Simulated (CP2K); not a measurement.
# Formyl fluoride: bond lengths and angles

Formyl fluoride (CHFO), its geometry optimised with PBE in CP2K. Hydrogen atoms carry no label.

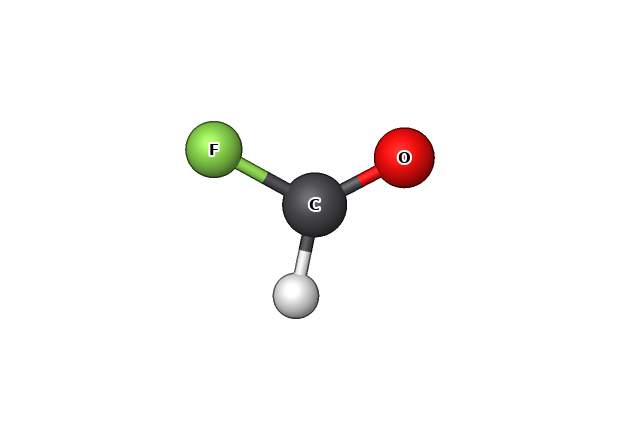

Among the bonds without hydrogen the shortest is a C–O bond with 1.192 Å, the longest an F–C bond with 1.382 Å.

| bond | length (Å) |
| --- | --- |
| F–C | 1.382 |
| C–O | 1.192 |

| angle | degrees |
| --- | --- |
| F–C–O | 123.3 |

Cost of the run (CP2K, relaxation, PBE, CHFO, 4 atoms, basis TZV2P-MOLOPT): 56 s of wall time on 2 threads of Arm Neoverse V2, shared host.
